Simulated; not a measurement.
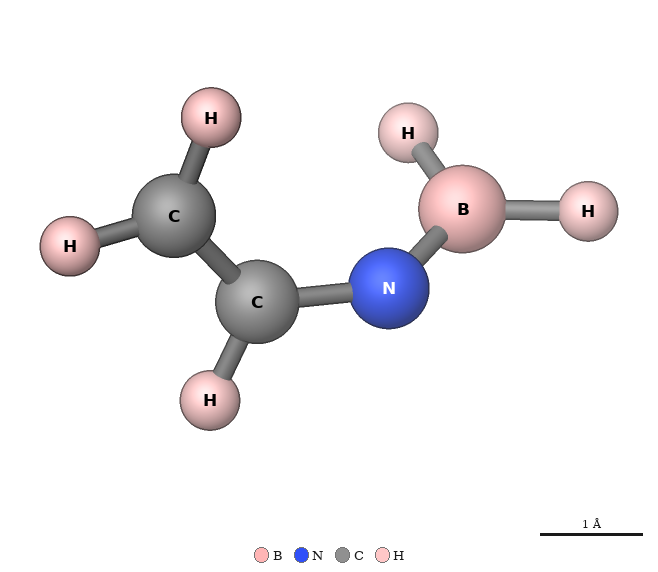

Atoms fade into the background with distance from the viewer. Charge −1, singlet. The computed structure is the end point of a PBE-D4/def2-SVPD optimisation. No frequency run is at hand to confirm it as a minimum. Masses are those of the most abundant isotopes; constants are for the rigid equilibrium geometry.

What kind of rotor is it, and what are its rotational constants in GHz?

An asymmetric top (C1): A = 29.4, B = 4.93, C = 4.49 GHz. Ray's parameter κ is −0.96, close to the prolate limit.

Time and hardware: the calculation behind this (9 atoms in its input) took 18 s of wall time on 2 threads of Intel Xeon Platinum 8488C. The host was shared with other jobs. The program was a development build.
